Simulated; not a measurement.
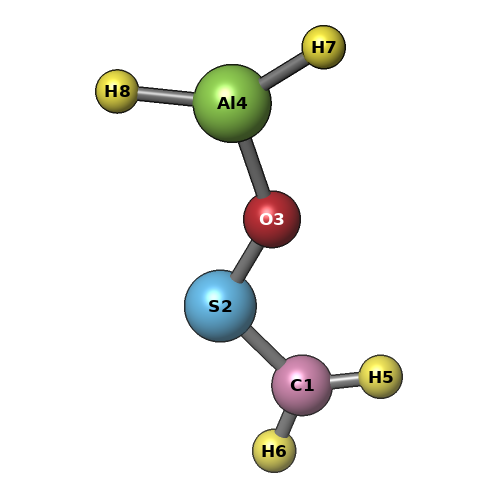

Numbered structure. State: charge +1, singlet. The computed structure is the end point of a PBE0-D4/def2-TZVP optimisation. No frequency run is at hand to confirm it as a minimum.

How are the neighbours of atom 1 arranged?

Answer. C1 has 3 neighbours (S2 at 1.59, H5 at 1.09, H6 at 1.09 Å); the arrangement is trigonal planar.

Describe the coordination of atom 2.

Answer. S2 has 2 neighbours (C1 at 1.59, O3 at 1.53 Å); the arrangement is bent.

How are the neighbours of atom 4 arranged?

Answer. Al4 has 3 neighbours (O3 at 1.81, H7 at 1.56, H8 at 1.56 Å); the arrangement is trigonal planar.

Describe the coordination of atom 3.

Answer. O3 has 2 neighbours (S2 at 1.53, Al4 at 1.81 Å); the arrangement is bent.

What is the dihedral angle C1–S2–O3–Al4?

Answer. 180° in size, that is anti.

The PBE0-D4/def2-TZVP run behind this (8 atoms in its input) took 44 s on 2 threads of Arm Neoverse V1. The host was shared, so the time is rough. The program was a development build.
